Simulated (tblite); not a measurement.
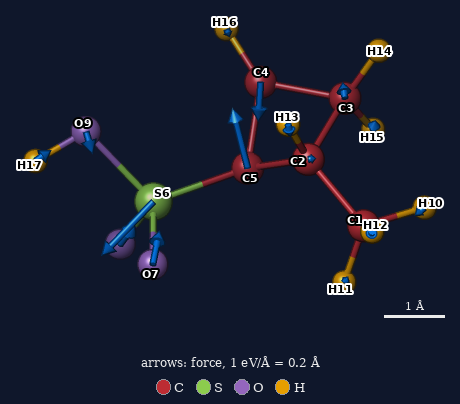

Starting geometry of C5H8O3S (charge +1, multiplicity 2) with the computed forces as blue arrows. The picture is a ball-and-stick view, seen at a tilt.

Theory: GFN2-xTB geometry optimisation, gas phase in tblite. 

What follows when this structure is relaxed?

Answer. It isn't relaxed: the largest force vector, on the S atom, is 6.40 eV/Å. The final displacements follow the starting forces only in part (cosine between the two patterns 0.30). The largest move after the best rigid fit is that of an H atom, 1.41 Å. Largest moves by element: H 1.41 Å, O 1.09 Å, C 0.55 Å, S 0.21 Å. Some distances before and after: C–C 1.477 → 1.318 Å, O–S 1.678 → 1.569 Å, O–S 1.520 → 1.415 Å, C–S 1.728 → 1.830 Å. Among the angles between lasting bonds that change: O–S–O 103.9° → 123.7°, C–S–O 116.3° → 99.0°, C–C–S 119.1° → 135.7°. Groups turn about C–C by about 70°. The energy falls by 3.470 eV in 160 geometry steps.

The GFN2-xTB geometry optimisation behind this (17 atoms in its input) took 1.4 s on one thread of Intel Xeon at 2.6 GHz, with a peak memory of 0.18 GiB. The host was shared with other jobs.
